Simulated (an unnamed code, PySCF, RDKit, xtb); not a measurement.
# C2H6MoOS2: ranking a sample of isomers, part 2 of 2

A sample of isomers of C2H6MoOS2 is drawn. Aim: find which of them has the lowest free energy at 298.15 K, then its properties. The sample is small against all isomers, and the most stable one of this formula need not be in it. One structure proposed beforehand is put among the starts (marked given), to see whether the search confirms or beats it.

xtb, the unnamed code and PySCF; isolated molecules. The steps go on from the part before.

### Step 10. The final energy

Single points at CCSD(T)/def2-SVP on the refined geometries decide the order.

c395ar, CCSD(T)/def2-SVP:

Contents of input.yaml:

```yaml
crystal:
  periodic: [false, false, false]
  atoms:
    - {symbol: C, position_ang: [-0.830572, -0.602333, 2.145896]}
    - {symbol: C, position_ang: [0.902542, -0.317577, -2.002509]}
    - {symbol: Mo, position_ang: [0.151244, 0.823269, -0.423557]}
    - {symbol: O, position_ang: [-0.064787, -0.260246, 1.029598]}
    - {symbol: S, position_ang: [1.568919, 2.355238, -0.125085]}
    - {symbol: S, position_ang: [-1.665701, 1.620276, -1.125195]}
    - {symbol: H, position_ang: [-0.653557, -1.662461, 2.385754]}
    - {symbol: H, position_ang: [-1.904180, -0.451103, 1.946007]}
    - {symbol: H, position_ang: [-0.530570, 0.010285, 3.011270]}
    - {symbol: H, position_ang: [1.054758, 0.296285, -2.902255]}
    - {symbol: H, position_ang: [0.181643, -1.121641, -2.222940]}
    - {symbol: H, position_ang: [1.867163, -0.745092, -1.683082]}
basis:
  gaussian: {orbitals: def2-SVP}
correlation: {method: ccsd_t, frozen_orbitals: {C: 1, Mo: 0, O: 1, S: 5, H: 0}}
```

The run is started by

```bash
$ dft run input.yaml --threads 2 --pin off --max-ram 6090MiB --events-out events.jsonl --progress --plain --runs-dir runs
```

Log, shortened:

```text
Warning: RAYON_NUM_THREADS=2 ignored (pool sized by the plan → 2); use --threads N
Functional definition: HF
  name "HF"
[...]
1375 factors; integrals over basis functions are off by at most 1.5e-3 eV
[...]
mean field -27655.68985467 eV, -1016.3278564592 hartree, gradient 2.6e-6 eV, S^2 0.000000; 3 other end points of the search recorded, 0 dependent functions left out; unrestricted orbitals would lower it
[...]
13 core orbitals not correlated: weight in the atoms' cores, before any rotation towards them, 1.000 or more for the frozen orbitals, at most 0.000 for the correlated occupied ones
reference -27655.68985467 eV, -1016.3278564592 hartree; 23, 23 occupied and 103, 103 virtual orbitals, 1375 factors
second order -32.82636087 eV of doubles, -0.00000000 eV of singles
cycle   1  -29.51411448 eV  change     3.3e0 eV  update   3.5e-1
[...]
cycle  14  -31.95829966 eV  change    4.5e-5 eV  update   1.1e-5
perturbative correction -1.81095492 eV, -0.0665513659 hartree
Total energy: -27689.45910926 eV, -1017.5688536756 hartree
```

It took 48 s on 2 threads of Intel Xeon Platinum 8488C (Sapphire Rapids), shared host; peak memory 1.1 GiB.

### Step 11. c395ar at MP2/def2-TZVPP

input.yaml: that of step 10 with these lines changed.

```diff
@@ -16,3 +16,6 @@
 basis:
-  gaussian: {orbitals: def2-SVP}
-correlation: {method: ccsd_t, frozen_orbitals: {C: 1, Mo: 0, O: 1, S: 5, H: 0}}
+  gaussian:
+    orbitals: def2-TZVPP
+correlation:
+  method: mp2
+  frozen_orbitals: {C: 1, Mo: 0, O: 1, S: 5, H: 0}
```

The run is started by

```bash
$ dft run input.yaml --threads 2 --pin off --max-ram 6090MiB --events-out events.jsonl --progress --plain --runs-dir runs
```

Log, shortened:

```text
Warning: RAYON_NUM_THREADS=2 ignored (pool sized by the plan → 2); use --threads N
[... 2 set-up lines as earlier in the session ...]
[...]
1909 factors; integrals over basis functions are off by at most 1.1e-3 eV
[...]
mean field -27668.88970055 eV, -1016.8129418480 hartree, gradient 2.6e-6 eV, S^2 0.000000; 3 other end points of the search recorded, 0 dependent functions left out; unrestricted orbitals would lower it
13 core orbitals not correlated: weight in the atoms' cores, before any rotation towards them, 1.000 or more for the frozen orbitals, at most 0.000 for the correlated occupied ones
reference -27668.88970055 eV, -1016.8129418480 hartree; 23, 23 occupied and 281, 281 virtual orbitals, 1909 factors
second order -42.77293998 eV of doubles, -0.00000000 eV of singles
Total energy: -27711.66264052 eV, -1018.3848183996 hartree
```

Run time: 23 s. Hardware: 2 threads of Intel Xeon Platinum 8488C (Sapphire Rapids), shared host; peak memory 1.1 GiB.

### Step 12. c395art at CCSD(T)/def2-SVP

Contents of input.yaml:

```yaml
crystal:
  periodic: [false, false, false]
  atoms:
    - symbol: C
      position_ang: [-0.832942, -0.541605, 2.206847]
    - symbol: C
      position_ang: [1.003754, -0.331516, -2.151103]
    - symbol: Mo
      position_ang: [0.105639, 0.468994, -0.454980]
    - symbol: O
      position_ang: [-0.254055, -0.684385, 0.935149]
    - symbol: S
      position_ang: [1.100554, 2.312758, 0.160072]
    - symbol: S
      position_ang: [-1.573764, 1.755785, -0.993816]
    - symbol: H
      position_ang: [-0.842095, -1.524826, 2.702547]
    - symbol: H
      position_ang: [-1.868431, -0.171733, 2.124074]
    - symbol: H
      position_ang: [-0.251736, 0.165142, 2.822115]
    - symbol: H
      position_ang: [1.192023, 0.407107, -2.944714]
    - symbol: H
      position_ang: [0.336777, -1.124778, -2.536432]
    - symbol: H
      position_ang: [1.961177, -0.786041, -1.835859]
basis:
  gaussian: {orbitals: def2-SVP}
magnetization: {spin_polarized: true, initial_magnetization: 2}
correlation: {method: ccsd_t, frozen_orbitals: {C: 1, Mo: 0, O: 1, S: 5, H: 0}}
scf: {omitted_lower_state_checks: [cluster_reference]}
```

The run is started by

```bash
$ dft run input.yaml --threads 2 --pin off --max-ram 6090MiB --events-out events.jsonl --progress --plain --runs-dir runs
```

Log, shortened:

```text
Warning: RAYON_NUM_THREADS=2 ignored (pool sized by the plan → 2); use --threads N
[... 2 set-up lines as earlier in the session ...]
[...]
1380 factors; integrals over basis functions are off by at most 1.4e-3 eV
[...]
mean field -27655.21103748 eV, -1016.3102602522 hartree, gradient 4.6e-6 eV, S^2 2.287588; 14 other end points of the search recorded, 0 dependent functions left out
13 core orbitals not correlated: weight in the atoms' cores, before any rotation towards them, 1.000 or more for the frozen orbitals, at most 0.000 for the correlated occupied ones
reference -27655.21103748 eV, -1016.3102602522 hartree; 24, 22 occupied and 102, 104 virtual orbitals, 1380 factors
second order -29.63115367 eV of doubles, -0.00000000 eV of singles
cycle   1  -28.71348330 eV  change    9.2e-1 eV  update   2.7e-1
[...]
cycle  23  -30.73996673 eV  change   -1.4e-5 eV  update   2.6e-5
perturbative correction -1.51674383 eV, -0.0557393076 hartree
Total energy: -27687.46774804 eV, -1017.4956725008 hartree
Checks for a lower state left out: cluster_reference
```

It took 4.1 min on 2 threads of Intel Xeon Platinum 8488C (Sapphire Rapids), shared host; peak memory 2.9 GiB.

For c395ar the log finds that unrestricted Hartree-Fock orbitals lie lower, a sign to watch the closed-shell reference there.

### Step 13. Free energies and the winner

Energies in kcal/mol from c395ar; G adds the thermal terms to the CCSD(T)/def2-SVP energy. The columns left of the relaxed level are at the tight-binding geometries, except for labels with r, relaxed at the screening level.

| label | SMILES | spin | r2SCAN-D4/def2-SVP | PBE0-D4/def2-SVP | HF/def2-SVP | MP2/def2-SVP | CCSD(T)/def2-SVP | G | share at equilibrium | T1 |
| --- | --- | --- | --- | --- | --- | --- | --- | --- | --- | --- |
| c395ar | [CH3][O][Mo]([CH3])([S])[S] ‡ | singlet | 0.0 | 0.0 | 0.0 | 0.0 | 0.0 | 0.0 | 100.0 % | 0.023 |
| c395art | [CH3][O][Mo]([CH3])([S])[S] ‡ | triplet | 52.3 | 38.5 | 11.0 | 84.7 | 45.9 | 45.5 | < 0.1 % | 0.066 |

‡ marks the bonded skeleton alone, with all bonds drawn single: no Lewis structure was assigned that passes a check against the bond lengths.

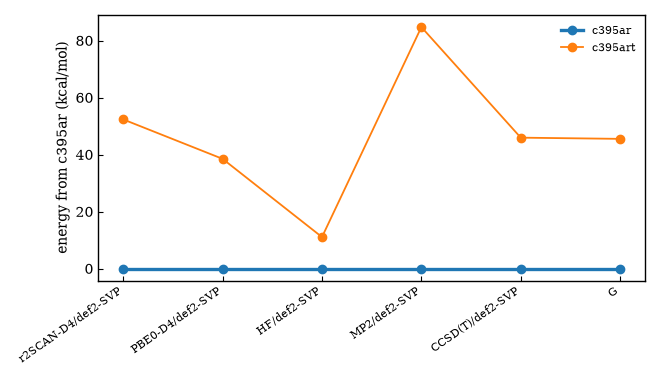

The finalists at each level, measured from c395ar.

Lowest found: c395ar, `[CH3][O][Mo]([CH3])([S])[S]` ‡, a singlet. Bond lengths: C2–Mo3 2.088 Å, C1–O4 1.396 Å, Mo3–O4 1.825 Å, Mo3–S5 2.109 Å, Mo3–S6 2.104 Å, C1–H7 1.101 Å, C1–H8 1.102 Å, C1–H9 1.102 Å, C2–H10 1.100 Å, C2–H11 1.102 Å, C2–H12 1.102 Å. Some angles: C2–Mo3–O4 108.7°, C2–Mo3–S5 105.2°, C2–Mo3–S6 105.4°, O4–Mo3–S5 113.5°, O4–Mo3–S6 112.8°, S5–Mo3–S6 110.6°, C1–O4–Mo3 147.9°, Mo3–C2–H10 111.3°, Mo3–C2–H11 108.3°, Mo3–C2–H12 107.9°.

```xyz
12

C    -0.8306   -0.6023    2.1459
C     0.9025   -0.3176   -2.0025
Mo    0.1512    0.8233   -0.4236
O    -0.0648   -0.2602    1.0296
S     1.5689    2.3552   -0.1251
S    -1.6657    1.6203   -1.1252
H    -0.6536   -1.6625    2.3858
H    -1.9042   -0.4511    1.9460
H    -0.5306    0.0103    3.0113
H     1.0548    0.2963   -2.9023
H     0.1816   -1.1216   -2.2229
H     1.8672   -0.7451   -1.6831
```

‡ marks the bonded skeleton alone, with all bonds drawn single: no Lewis structure was assigned that passes a check against the bond lengths.

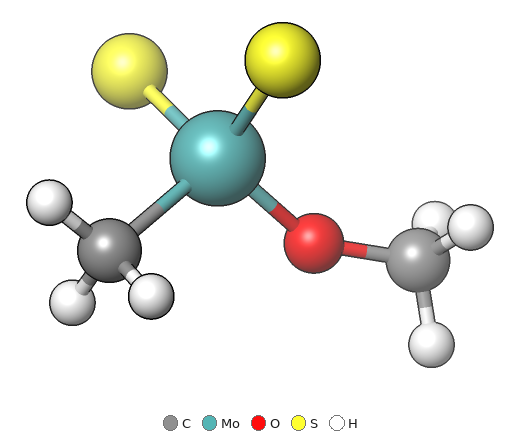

The lowest structure found, seen from a chosen angle (carbon grey, molybdenum teal, oxygen red, sulfur yellow, hydrogen white).

### Step 14. Density, orbitals and dipole (PBE0/def2-SVPD)

Contents of input.yaml:

```yaml
crystal:
  periodic: [false, false, false]
  atoms:
    - {symbol: C, position_ang: [-0.830572, -0.602333, 2.145896]}
    - {symbol: C, position_ang: [0.902542, -0.317577, -2.002509]}
    - {symbol: Mo, position_ang: [0.151244, 0.823269, -0.423557]}
    - {symbol: O, position_ang: [-0.064787, -0.260246, 1.029598]}
    - {symbol: S, position_ang: [1.568919, 2.355238, -0.125085]}
    - {symbol: S, position_ang: [-1.665701, 1.620276, -1.125195]}
    - {symbol: H, position_ang: [-0.653557, -1.662461, 2.385754]}
    - {symbol: H, position_ang: [-1.904180, -0.451103, 1.946007]}
    - {symbol: H, position_ang: [-0.530570, 0.010285, 3.011270]}
    - {symbol: H, position_ang: [1.054758, 0.296285, -2.902255]}
    - {symbol: H, position_ang: [0.181643, -1.121641, -2.222940]}
    - {symbol: H, position_ang: [1.867163, -0.745092, -1.683082]}
basis:
  gaussian:
    orbitals: def2-SVPD
hamiltonian:
  xc: {name: PBE0}
output:
  forces: true
  orbitals: {seedname: orbitals}
```

The run is started by

```bash
$ dft run input.yaml --threads 2 --pin off --max-ram 6090MiB --events-out events.jsonl --progress --plain --runs-dir runs
```

Log, shortened:

```text
Warning: RAYON_NUM_THREADS=2 ignored (pool sized by the plan → 2); use --threads N
[... 2 set-up lines as earlier in the session ...]
[...]
1916 factors; integrals over basis functions are off by at most 1.1e-3 eV
[...]
mean field -27726.31726593 eV, -1018.9233659500 hartree, gradient 2.8e-5 eV, S^2 0.000000; 0 other end points of the search recorded, 0 dependent functions left out
[...]
reference -27726.31731239 eV, -1018.9233676574 hartree; 36, 36 occupied and 163, 163 virtual orbitals, 1916 factors
Total energy: -27726.31731239 eV, -1018.9233676574 hartree
Atom 0 at    -0.830572    -0.602333     2.145896 Å, force    -0.092092    -0.026780     0.107910 eV/Å
Atom 1 at     0.902542    -0.317577    -2.002509 Å, force     0.002475    -0.010420    -0.016845 eV/Å
Atom 2 at     0.151244     0.823269    -0.423557 Å, force    -0.009177    -0.000375    -0.077709 eV/Å
Atom 3 at    -0.064787    -0.260246     1.029598 Å, force     0.039831    -0.080220     0.090494 eV/Å
Atom 4 at     1.568919     2.355238    -0.125085 Å, force     0.061175     0.058444     0.012615 eV/Å
Atom 5 at    -1.665701     1.620276    -1.125195 Å, force    -0.067386     0.032324    -0.030237 eV/Å
Atom 6 at    -0.653557    -1.662461     2.385754 Å, force     0.003085     0.035978    -0.027512 eV/Å
Atom 7 at    -1.904180    -0.451103     1.946007 Å, force     0.056477     0.002014    -0.011207 eV/Å
Atom 8 at    -0.530570     0.010285     3.011270 Å, force    -0.000232    -0.013141    -0.047899 eV/Å
Atom 9 at     1.054758     0.296285    -2.902255 Å, force     0.001633    -0.023641     0.018065 eV/Å
Atom 10 at     0.181643    -1.121641    -2.222940 Å, force     0.021793     0.016931    -0.002949 eV/Å
Atom 11 at     1.867163    -0.745092    -1.683082 Å, force    -0.017583     0.008887    -0.014725 eV/Å
Dipole moment:    -0.094102    -0.640989     0.296098 e Å
```

Run time: 8.4 s. Hardware: 2 threads of Intel Xeon Platinum 8488C (Sapphire Rapids), shared host; peak memory 0.7 GiB.

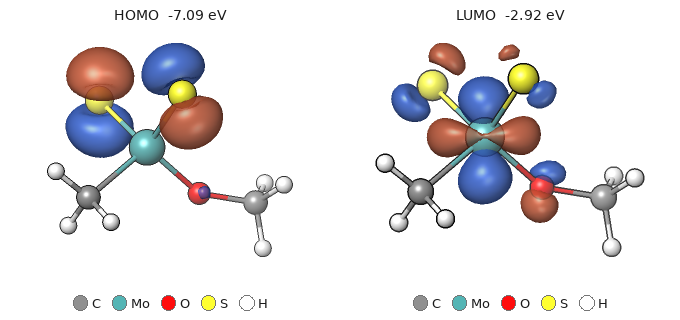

Frontier orbitals of this run, surfaces at ±0.2 Å^-3/2.

### Step 15. Electronic excitations (TD-PBE0/def2-SVPD)

An in-house driver calls PySCF's response routines at TD-PBE0/def2-SVPD; it has no typed input.

Log:

```text
coarse grid: 51176 points
cycle   1  E = -1018.7471480281  dE = -7.434e+00  |g| = 8.403e-01  |ddm| = 5.743e+00
cycle   2  E = -1018.2632040205  dE =  4.839e-01  |g| = 1.635e+00  |ddm| = 2.667e+00
cycle   3  E = -1018.8017201520  dE = -5.385e-01  |g| = 7.047e-01  |ddm| = 2.102e+00
cycle   4  E = -1018.9110184135  dE = -1.093e-01  |g| = 2.354e-01  |ddm| = 8.153e-01
cycle   5  E = -1018.9205486311  dE = -9.530e-03  |g| = 1.086e-01  |ddm| = 3.862e-01
cycle   6  E = -1018.9232342158  dE = -2.686e-03  |g| = 1.892e-02  |ddm| = 1.381e-01
cycle   7  E = -1018.9233162369  dE = -8.202e-05  |g| = 8.046e-03  |ddm| = 3.525e-02
cycle   8  E = -1018.9233345333  dE = -1.830e-05  |g| = 2.944e-03  |ddm| = 1.435e-02
cycle   9  E = -1018.9233370455  dE = -2.512e-06  |g| = 1.221e-03  |ddm| = 5.401e-03
final grid: 103752 points
cycle  10  E = -1018.9234035160  dE =  2.127e-06  |g| = 2.999e-03  |ddm| = 8.237e-03
cycle  11  E = -1018.9233801803  dE =  2.334e-05  |g| = 9.612e-03  |ddm| = 1.492e-02
cycle  12  E = -1018.9234051436  dE = -2.496e-05  |g| = 2.016e-03  |ddm| = 1.175e-02
cycle  13  E = -1018.9234061497  dE = -1.006e-06  |g| = 3.274e-04  |ddm| = 2.594e-03
cycle  14  E = -1018.9234061831  dE = -3.343e-08  |g| = 2.509e-05  |ddm| = 4.614e-04
cycle  15  E = -1018.9234061833  dE = -2.033e-10  |g| = 9.636e-06  |ddm| = 5.184e-05
converged SCF energy = -1018.9234061833

Static polarisability (au): isotropic 119.423, principal 106.913 115.629 135.729

Singlet excitations
state   eV       nm        f      main configurations
  1   2.6934    460.3   0.00109   H->L+1 0.84, H->L 0.14
  2   2.9174    425.0   0.01092   H->L 0.75, H->L+1 0.14
  3   3.4659    357.7   0.00216   H-1->L 0.85, H-1->L+1 0.10
  4   3.6944    335.6   0.00020   H-2->L 0.92
  5   3.8509    322.0   0.01347   H-1->L+1 0.65
  6   3.9978    310.1   0.00298   H-2->L+1 0.52, H->L+2 0.29, H-3->L 0.16
  7   4.1737    297.1   0.00521   H-3->L+1 0.68, H->L+2 0.10, H-3->L 0.08
  8   4.2828    289.5   0.00515   H->L+2 0.34, H->L+3 0.21, H-3->L+1 0.19

Triplet excitations (Tamm-Dancoff, eV): 2.3165 2.4188 2.9131
```

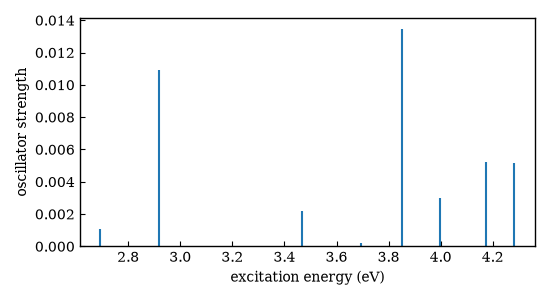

Vertical excitations as sticks.

The roots found:

| excited state | energy (eV) | strength |
| --- | --- | --- |
| 1 | 2.693 | 0.0011 |
| 2 | 2.917 | 0.0109 |
| 3 | 3.466 | 0.0022 |
| 4 | 3.694 | 0.0002 |
| 5 | 3.851 | 0.0135 |
| 6 | 3.998 | 0.0030 |
| 7 | 4.174 | 0.0052 |
| 8 | 4.283 | 0.0052 |

### Step 16. The cation at the same geometry (PBE0/def2-SVPD)

input.yaml: that of step 14 with these lines changed.

```diff
@@ -1 +1,3 @@
+basis:
+  gaussian: {orbitals: def2-SVPD}
 crystal:
@@ -15,9 +17,4 @@
     - {symbol: H, position_ang: [1.867163, -0.745092, -1.683082]}
-basis:
-  gaussian:
-    orbitals: def2-SVPD
-hamiltonian:
-  xc: {name: PBE0}
-output:
-  forces: true
-  orbitals: {seedname: orbitals}
+total_charge: 1
+magnetization: {spin_polarized: true, initial_magnetization: 1}
+hamiltonian: {xc: {name: PBE0}}
```

The run is started by

```bash
$ dft run input.yaml --threads 2 --pin off --max-ram 6090MiB --events-out events.jsonl --progress --plain --runs-dir runs
```

Log:

```text
Warning: RAYON_NUM_THREADS=2 ignored (pool sized by the plan → 2); use --threads N
[... 2 set-up lines as earlier in the session ...]
  parameter a = 0.25
  parameter kappa = 0.804
  parameter beta = 0.06672455060314922
  exchange = (1 - a)*pbe_x(kappa = kappa, mu = beta*pi^2/3) + a*exact_x
  correlation = pbe_c(beta = beta)
1799 factors; their error is unknown
mean field evaluation 1: about -27697.3158 eV, gradient 6.5e1 eV
mean field evaluation 2: about -27555.2742 eV, gradient 1.6e2 eV
mean field evaluation 4: about -27710.2135 eV, gradient 4.2e1 eV
mean field evaluation 8: about -27717.3197 eV, gradient 4.7e-1 eV
mean field evaluation 16: about -27717.5050 eV, gradient 1.0e-2 eV
mean field evaluation 32: about -27717.5050 eV, gradient 4.8e-5 eV
mean field -27717.50501533 eV, -1018.5995217139 hartree, gradient 2.3e-5 eV, S^2 0.811111; 4 other end points of the search recorded, 0 dependent functions left out
reference -27717.50506788 eV, -1018.5995236448 hartree; 36, 35 occupied and 163, 164 virtual orbitals, 1799 factors
Total energy: -27717.50506788 eV, -1018.5995236448 hartree
```

Wall time 21 s (2 threads of Intel Xeon Platinum 8488C (Sapphire Rapids), shared host); peak memory 0.94 GiB.

Difference from the parent: 8.81 eV.

### Step 17. The anion at the same geometry (PBE0/def2-SVPD)

input.yaml: that of step 16 with these lines changed.

```diff
@@ -1,3 +1 @@
-basis:
-  gaussian: {orbitals: def2-SVPD}
 crystal:
@@ -17,4 +15,7 @@
     - {symbol: H, position_ang: [1.867163, -0.745092, -1.683082]}
-total_charge: 1
+basis:
+  gaussian: {orbitals: def2-SVPD}
+total_charge: -1
 magnetization: {spin_polarized: true, initial_magnetization: 1}
 hamiltonian: {xc: {name: PBE0}}
+scf: {lower_state_search: off}
```

The run is started by

```bash
$ dft run input.yaml --threads 2 --pin off --max-ram 6090MiB --events-out events.jsonl --progress --plain --runs-dir runs
```

Log, shortened:

```text
Warning: RAYON_NUM_THREADS=2 ignored (pool sized by the plan → 2); use --threads N
[... 2 set-up lines as earlier in the session ...]
[...]
1799 factors; their error is unknown
[...]
mean field -27727.78360760 eV, -1018.9772530125 hartree, gradient 1.7e-6 eV, S^2 0.758087; 0 other end points of the search recorded, 0 dependent functions left out
reference -27727.78365270 eV, -1018.9772546701 hartree; 37, 36 occupied and 162, 163 virtual orbitals, 1799 factors
Total energy: -27727.78365270 eV, -1018.9772546701 hartree
Checks for a lower state left out: stability, starts, cluster_reference, orbital_swaps, neighbouring_geometries, increment
```

It took 15 s on 2 threads of Intel Xeon Platinum 8488C (Sapphire Rapids), shared host; peak memory 0.95 GiB.

Parent less the species with the added electron: 1.47 eV.

### Step 18. The triplet at the same geometry (PBE0/def2-SVPD)

input.yaml: that of step 17 with these lines changed.

```diff
@@ -17,5 +17,4 @@
   gaussian: {orbitals: def2-SVPD}
-total_charge: -1
-magnetization: {spin_polarized: true, initial_magnetization: 1}
-hamiltonian: {xc: {name: PBE0}}
-scf: {lower_state_search: off}
+total_charge: 0
+magnetization: {spin_polarized: true, initial_magnetization: 2}
+hamiltonian: {xc: pbe0}
```

The run is started by

```bash
$ dft run input.yaml --threads 2 --pin off --max-ram 6090MiB --events-out events.jsonl --progress --plain --runs-dir runs
```

Log, shortened:

```text
Warning: RAYON_NUM_THREADS=2 ignored (pool sized by the plan → 2); use --threads N
[... 7 set-up lines as earlier in the session ...]
1799 factors; their error is unknown
mean field evaluation 1: about -27714.0303 eV, gradient 4.6e1 eV
mean field evaluation 2: about -27664.6139 eV, gradient 1.1e2 eV
mean field evaluation 4: about -27723.5003 eV, gradient 1.0e1 eV
mean field evaluation 8: about -27724.0009 eV, gradient 5.8e-1 eV
mean field evaluation 16: about -27724.1889 eV, gradient 4.9e-2 eV
mean field evaluation 32: about -27724.0371 eV, gradient 3.4e0 eV
mean field -27724.19208148 eV, -1018.8452668619 hartree, gradient 8.2e-6 eV, S^2 2.017359; 6 other end points of the search recorded, 0 dependent functions left out
reference -27724.19212883 eV, -1018.8452686022 hartree; 37, 35 occupied and 162, 164 virtual orbitals, 1799 factors
Total energy: -27724.19212883 eV, -1018.8452686022 hartree
```

Wall time 42 s (2 threads of Intel Xeon Platinum 8488C (Sapphire Rapids), shared host); peak memory 1.4 GiB.

It lies 2.13 eV above the singlet.

### Step 19. Results

This closing draws on all 2 parts.

| quantity | value |
| --- | --- |
| lowest structure found | [CH3][O][Mo]([CH3])([S])[S] ‡, singlet |
| next finalist | [CH3][O][Mo]([CH3])([S])[S] ‡, triplet, 45.5 kcal/mol higher in G |
| share at equilibrium, among the finalists | 100.0 % |
| funnel | 9 starts, 2 minima at GFN2-xTB from these starts (4 with those found later), 3 screening runs, 1 rescued, 3 relaxed, 2 ranked |
| dipole moment (PBE0/def2-SVPD) | 3.42 D |
| HOMO energy (PBE0/def2-SVPD) | -7.09 eV |
| LUMO energy (PBE0/def2-SVPD) | -2.92 eV |
| HOMO–LUMO gap (PBE0/def2-SVPD) | 4.17 eV |
| lowest excitation (TD-PBE0/def2-SVPD) | 2.69 eV (f = 0.001) |
| strongest of the states computed, same level | 3.85 eV (f = 0.013) |
| lowest triplet excitation, same level, Tamm-Dancoff | 2.32 eV |
| vertical ionisation energy | 8.81 eV |
| vertical electron affinity | 1.47 eV |
| vertical triplet less singlet | +2.13 eV |

What this shows: `[CH3][O][Mo]([CH3])([S])[S]` ‡ comes out lowest. The margin of 45.5 kcal/mol over the next finalist is beyond the usual error of the last level; it says nothing of structures that weren't ranked. r2SCAN-D4/def2-SVP, PBE0-D4/def2-SVP, HF/def2-SVP and MP2/def2-SVP already put its bonding pattern lowest among the structures in one piece. A large T1 diagnostic among the finalists warns that one reference determinant may not suffice. It concerns: the winner; the finalist [CH3][O][Mo]([CH3])([S])[S] ‡ (triplet). Spin-orbit coupling, which matters for elements this heavy, is left out. The structure proposed beforehand is the winner. The search is not exhaustive (a finite list of starts, one conformer a finalist), so a lower isomer can't be ruled out. Only 1 drawn pattern was tried, so whole families of isomers are missing, and the result ranks this sample alone.

‡ marks the bonded skeleton alone, with all bonds drawn single: no Lewis structure was assigned that passes a check against the bond lengths.
